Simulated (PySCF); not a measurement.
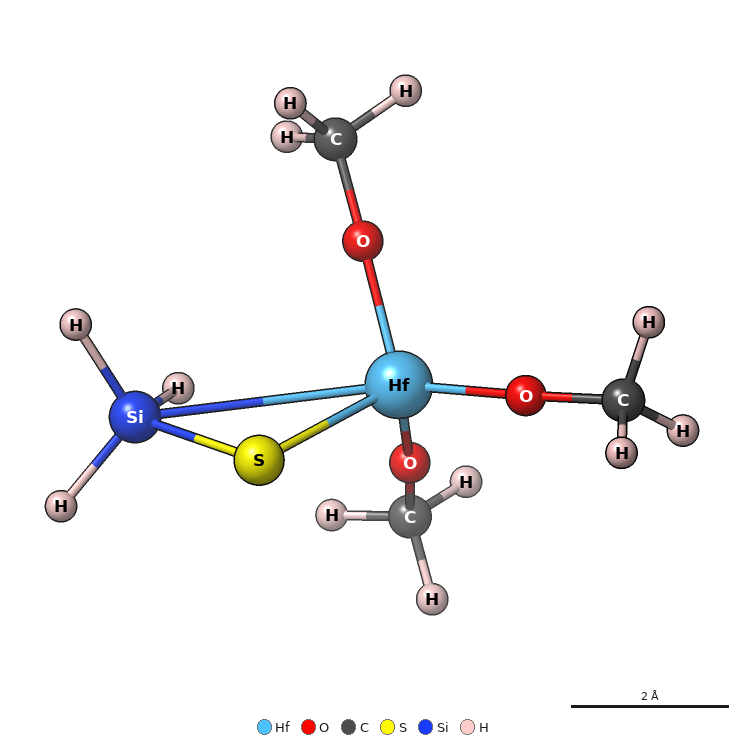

Depth is shown by fading: the farther an atom, the more it takes the colour of the background. Charge 0, singlet. The computed structure is the end point of a PBE0-D3(BJ)/def2-SVP optimisation. No frequency run is at hand to confirm it as a minimum. Masses are those of the most abundant isotopes; constants are for the rigid equilibrium geometry.

Question: What kind of rotor is it, and what are its rotational constants in cm⁻¹?

Answer: An asymmetric top (C1): A = 0.0273, B = 0.0183, C = 0.0180 cm⁻¹. Ray's parameter κ is −0.95, close to the prolate limit.

Cost: the PBE0-D3(BJ)/def2-SVP geometry optimisation behind this (21 atoms in its input) needed 8.9 min of wall time on one thread of Arm Neoverse V2, with a peak memory of 1.1 GiB. The host was shared, so the time is rough.
